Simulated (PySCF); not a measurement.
# C5H13NSi (SMILES C=C(C)[SiH2]N(C)C): what the fields show

```xyz
20

C    -2.5685    0.2013    0.6402
C    -1.6196    0.3182   -0.2772
C    -1.8188   -0.2091   -1.6658
Si    0.0281    1.1715    0.0737
N     1.2472   -0.0109   -0.2161
C     1.1224   -1.3622    0.2733
C     2.6227    0.3720   -0.4053
H    -2.4463    0.5884    1.6379
H    -3.5131   -0.2832    0.4361
H    -2.7264   -0.8060   -1.7413
H    -1.8906    0.6225   -2.3661
H    -0.9668   -0.8156   -1.9667
H     0.3019    2.2331   -0.9008
H    -0.0116    1.7447    1.4322
H     1.6209   -1.4937    1.2417
H     0.0719   -1.6154    0.3914
H     1.5790   -2.0587   -0.4373
H     2.6698    1.3727   -0.8253
H     3.1830    0.3650    0.5380
H     3.1097   -0.3240   -1.0948
```

Geometry: GFN2-xTB, NEB image 0 of 0 to 8.

Method: PBE0/pcSseg-1, SCF density, gas phase, non-relativistic in PySCF.

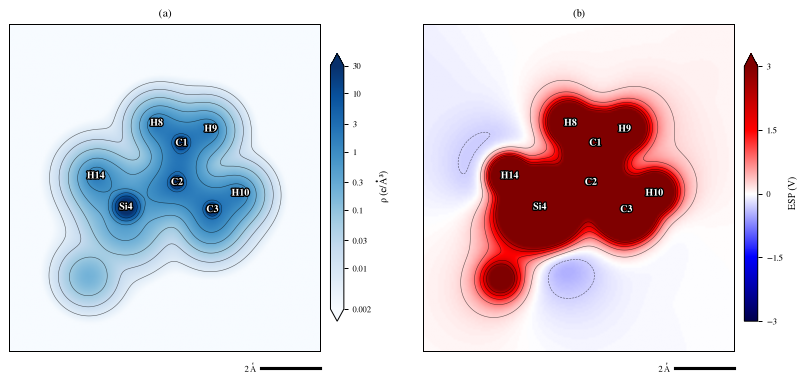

Figure 1. (a) total electron density; (b) electrostatic potential on the plane of atoms C1, C2 and Si4.

> What does the map show?

The section cuts through C, Si and H sites.
C–C (1.33 Å): ρ is about 2.3 e/Å³ halfway.
C–Si (1.89 Å): ρ is about 0.94 e/Å³ halfway.
C–H (1.08 Å): ρ is about 2 e/Å³ halfway.
C–C (1.50 Å): ρ is about 1.7 e/Å³ halfway.
Si–H (1.48 Å): ρ at the midpoint is about 0.79 e/Å³.
In this plane, outside the dense part of the molecule, the potential is most negative (−0.5 V) near N5, which lies off the plane.

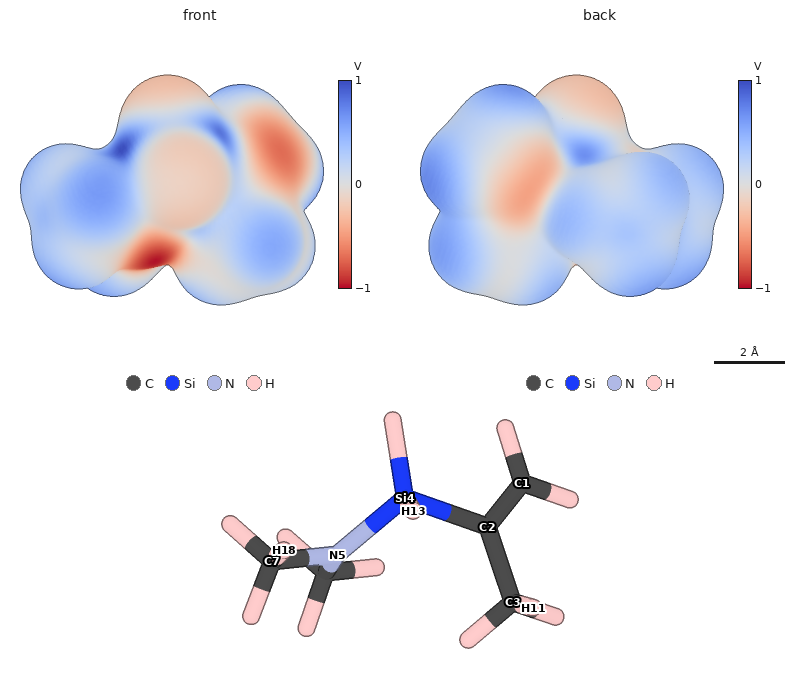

Figure 2. The electrostatic potential painted on the density surface at 0.002 e/bohr³, seen from the front and from behind; red is negative and blue positive. The bare structure is drawn below in the same view.

> Where is the surface potential most negative and most positive?

The most negative region (about −0.9 V) lies over N5, the most positive (about +0.9 V) over Si4.

Time and hardware: the PBE0/pcSseg-1 NMR shielding run behind this (20 atoms in its input) took 37 s on one thread of Arm Neoverse V1, with a peak memory of 0.85 GiB. The host was shared with other jobs, which can slow a run.
